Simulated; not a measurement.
**interstitial O in Si: molecular dynamics**

The plan is to see whether the interstitial stays in its void or moves on. The start is relaxed first. Runs: 140 steps of 1 fs under a Nosé-Hoover thermostat at 1500 K; 70 steps of 1 fs under a Langevin thermostat at 2100 K. The host cell (diamond) has 16 atoms; the extra atom is the last.

All numbers below are computed with an electronic-structure code (DFT PBE, plane waves, PAW, scalar-relativistic, collinear spin).

## Step 1: Starting point

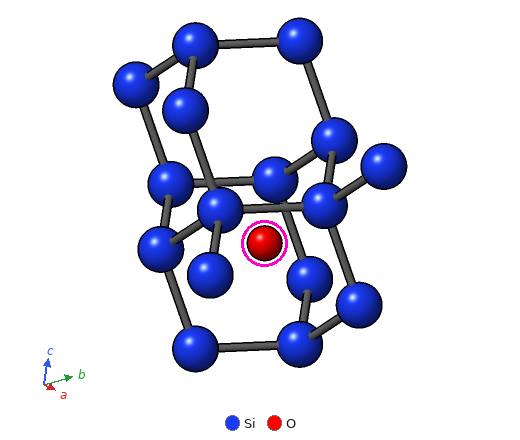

The starting structure, seen slightly off an axis (silicon blue, oxygen red). Each atom of the cell is drawn once, at one copy chosen for all pictures, so bonds across the cell's faces may be missing. Ringed: O17.

The coordinates stand in the first input below.

## Step 2: Relaxing the start

Contents of input.yaml:

```yaml
crystal:
  lattice:
    - [0.0, 5.43, 5.43]
    - [5.43, 0.0, 5.43]
    - [5.43, 5.43, 0.0]
  atoms:
    - { symbol: Si, position: [0.0, 0.0, 0.0] }
    - { symbol: Si, position: [0.125, 0.125, 0.125] }
    - { symbol: Si, position: [0.0, 0.0, 0.5] }
    - { symbol: Si, position: [0.125, 0.125, 0.625] }
    - { symbol: Si, position: [0.0, 0.5, 0.0] }
    - { symbol: Si, position: [0.125, 0.625, 0.125] }
    - { symbol: Si, position: [0.0, 0.5, 0.5] }
    - { symbol: Si, position: [0.125, 0.625, 0.625] }
    - { symbol: Si, position: [0.5, 0.0, 0.0] }
    - { symbol: Si, position: [0.625, 0.125, 0.125] }
    - { symbol: Si, position: [0.5, 0.0, 0.5] }
    - { symbol: Si, position: [0.625, 0.125, 0.625] }
    - { symbol: Si, position: [0.5, 0.5, 0.0] }
    - { symbol: Si, position: [0.625, 0.625, 0.125] }
    - { symbol: Si, position: [0.5, 0.5, 0.5] }
    - { symbol: Si, position: [0.625, 0.625, 0.625] }
    - { symbol: O, position: [0.8754144, 0.3729826, 0.8811602], spin: 1.0 }
magnetization:
  spin_polarized: true
basis:
  ecutwfc: 420.0
kpoints:
  mp_grid: { grid: [2, 2, 2] }
hamiltonian:
  xc: pbe
  pseudopotentials: { kind: paw, paw: { folder: soft_1 } }
scf:
  occupations: { method: fermi_dirac, width: 0.05 }
  lower_state_search: "off"
relax:
  f_tol: 0.08
  max_steps: 25
  adjacent_minimum: "off"
```

Started as:

```sh
dft run input.yaml --threads 1 --pin off --max-ram 3072MiB --backend cpu --events-out ev --progress --plain --runs-dir out
```

Output, shortened:

```text
Warning: RAYON_NUM_THREADS=1 ignored (pool sized by the plan → 1); use --threads N
[...]
Pseudopotentials: kind: paw
Pseudopotential: Si, paw, valence charge 4, recommended cutoff 420 eV (normal), <dir>
Pseudopotential: O, paw, valence charge 6, recommended cutoff 420 eV (normal), <dir>
Functional definition: PBE
[...]
Crystal: 17 atoms, lattice volume = 320.206 Å³
Basis set: ecut = 420 eV, 6231 PW (Γ), exchange–correlation on 108×108×108 points (8 copies of the dense FFT grid, shifted against one another)
Bands: 53, of which v1, the nominal top of the filled ones, is band 35 counted from 1 (34 counted from 0)
Symmetry: 1 space group operations
Space group: P1 (ITA 1), of the structure as read, at distance tolerance 6.8e-5 Å
Magnetic group: BNS 1.1 (UNI 1), of the structure as read, at distance tolerance 6.8e-5 Å
k-points: 8
[...]
WARN: the starting moments were not kept: the SCF closed with an absolute magnetisation of 1.9e-4 μB, where they sum to 1 μB in size (1 site). That is at most 0.1 of that sum. Measured as dr2_m measures the in/out step, that magnetisation stands 4.0e-9 eV from none, at or under the [...]
relax step   6: F+E_penalty+E_count = -10736.56706236 eV  Δ(F+E_penalty+E_count) = -1.057e-1 eV  max|allowed force component| = 2.760e-1 eV/Å  Δτ_max = 0.1910 Å  (7 SCF iters, dr2 threshold 1.00e-4 eV, accepted)
[...]
relax step   7: F+E_penalty+E_count = -10736.64955974 eV  Δ(F+E_penalty+E_count) = -8.250e-2 eV  max|allowed force component| = 1.790e-1 eV/Å  Δτ_max = 0.2000 Å  (7 SCF iters, dr2 threshold 1.23e-5 eV, accepted)
[...]
spin=Collinear: Kerker preconditioning applied to the charge; magnetization (m = ρ↑ − ρ↓) channel mixes plain (no charge-response kernel on spin).
```

(Part 1 of 4 ends here.)

Wall-clock times with 17 atoms in the input: PBE relaxation, 5.4 min; PBE dynamics run (2 runs), 15 to 19 min each. They ran on one thread of Arm Neoverse V2. This isn't a like-for-like benchmark. The machines were shared, so the times are rough. The program was a development build.
